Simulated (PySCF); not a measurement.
```xyz
3
charge 0, multiplicity 1
Al   -1.6599   -0.0636    0.8139
O    -2.1531   -1.4882    0.2971
H    -1.1746    1.3382    1.3223
```

Describe the molecule in this file.

It has 3 atoms: 1 aluminium, 1 hydrogen and 1 oxygen (AlHO). This geometry has C∞v symmetry. All atoms lie on one line. Coordination: 1 Al linear.

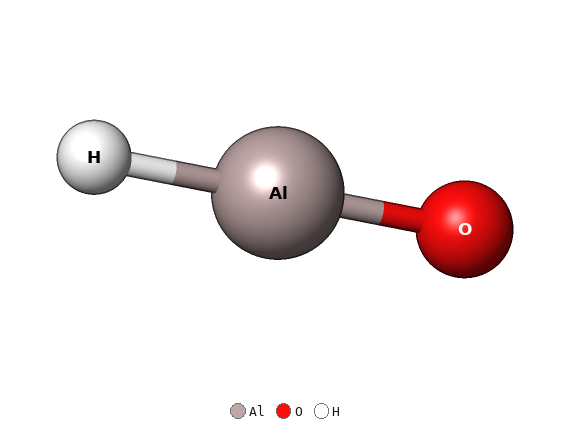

(Drawn from a calculation with PySCF.)

Run time: the PBE0-D4/def2-TZVP vibrational analysis behind this (3 atoms in its input) took 11 s of wall time on 4 threads of Arm Neoverse V2. The host was shared with other jobs.
